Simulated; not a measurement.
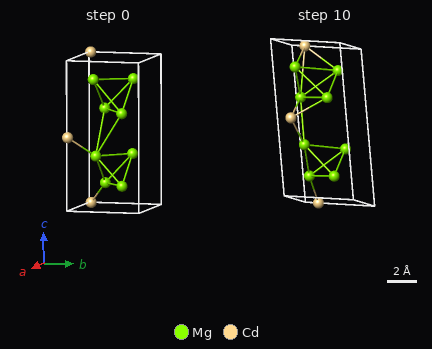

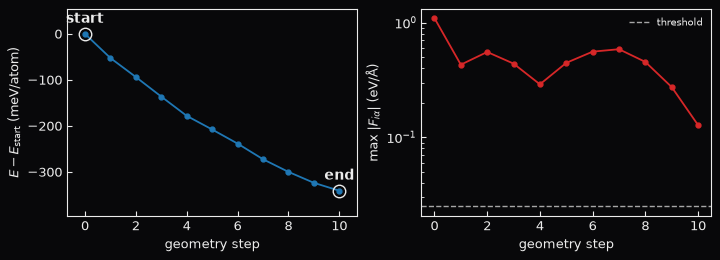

First and last geometry of a relaxation of solid Mg$_{4}$Cd (a generated structure, set up in P1) (coarse preliminary run), with the history of the run. A ball-and-stick model of the cell of the calculation, reduced to other axes, seen slightly off an axis. Lengths and directions refer to the drawn axes.

All numbers below come from an electronic-structure code, DFT PBE, scalar-relativistic, plane waves, PAW. Settings: plane-wave cutoff 420 eV; k-point mesh 4 × 4 × 2; occupations gaussian; smearing width 0.2 eV; no spin polarisation; cell and atoms relaxed; force threshold 0.025 eV/Å; at most 60 steps.

**Did the run converge, and what did it change?**

The run was cut off at its time limit before the relaxation converged, so the last structure is only a point on the way. The largest move relative to the cell is that of a Cd atom, 0.94 Å roughly along +b. Largest moves by element: Cd 0.94 Å, Mg 0.79 Å. The volume changes by −13.2 %, with a 5.154 → 4.689 Å (−9.0 %), b 5.233 → 5.006 Å (−4.3 %), c 10.510 → 11.414 Å (+8.6 %), α 89.4° → 92.7°, β 89.4° → 66.8°, γ 89.8° → 92.0°. Among the contacts that change: Cd–Mg 4.325 → 2.881 Å, Cd–Mg 4.252 → 2.897 Å, Mg–Mg 4.578 → 3.262 Å, Cd–Mg 4.207 → 2.899 Å. Among the angles between lasting bonds that change: Mg–Cd–Mg 108.3° → 177.3°, Mg–Cd–Mg 111.1° → 176.5°, Mg–Cd–Mg 108.6° → 68.2°. The space group stays P1 (No. 1). Over 10 geometry steps the energy falls by 341 meV per atom. Largest force component: 1.1 eV/Å at the start, 0.13 eV/Å at the end. Pressure: 1.00 GPa at the start and −0.03 GPa at the end.

```json
{"step": "0", "E − E(0), meV/atom": "0.00", "largest force component, eV/Å": "1.0941", "pressure, GPa": "1.00", "volume, Å³/atom": "28.344"}
{"step": "1", "E − E(0), meV/atom": "-52.49", "largest force component, eV/Å": "0.4302", "pressure, GPa": "0.38", "volume, Å³/atom": "28.248"}
{"step": "2", "E − E(0), meV/atom": "-93.75", "largest force component, eV/Å": "0.5549", "pressure, GPa": "0.07", "volume, Å³/atom": "27.997"}
{"step": "3", "E − E(0), meV/atom": "-136.31", "largest force component, eV/Å": "0.4395", "pressure, GPa": "-0.18", "volume, Å³/atom": "27.646"}
{"step": "4", "E − E(0), meV/atom": "-178.11", "largest force component, eV/Å": "0.2900", "pressure, GPa": "-0.24", "volume, Å³/atom": "27.087"}
{"step": "5", "E − E(0), meV/atom": "-207.75", "largest force component, eV/Å": "0.4462", "pressure, GPa": "0.04", "volume, Å³/atom": "26.465"}
{"step": "6", "E − E(0), meV/atom": "-238.38", "largest force component, eV/Å": "0.5587", "pressure, GPa": "0.45", "volume, Å³/atom": "25.751"}
{"step": "7", "E − E(0), meV/atom": "-272.36", "largest force component, eV/Å": "0.5867", "pressure, GPa": "0.36", "volume, Å³/atom": "25.379"}
{"step": "8", "E − E(0), meV/atom": "-299.85", "largest force component, eV/Å": "0.4545", "pressure, GPa": "0.26", "volume, Å³/atom": "25.070"}
{"step": "9", "E − E(0), meV/atom": "-323.59", "largest force component, eV/Å": "0.2744", "pressure, GPa": "0.19", "volume, Å³/atom": "24.763"}
{"step": "10", "E − E(0), meV/atom": "-340.78", "largest force component, eV/Å": "0.1279", "pressure, GPa": "-0.03", "volume, Å³/atom": "24.595"}
```

Timing: the PBE cell relaxation behind this (10 atoms in its input) was stopped at its time limit after 6.7 min of wall time on one thread of Arm Neoverse V1, with a peak memory of 0.59 GiB. The command was `dft run input.yaml --threads 1 --pin off --max-ram 2048MiB --backend cpu --events-out ev --progress --plain --runs-dir out`. The host was shared, and the program was a development build.
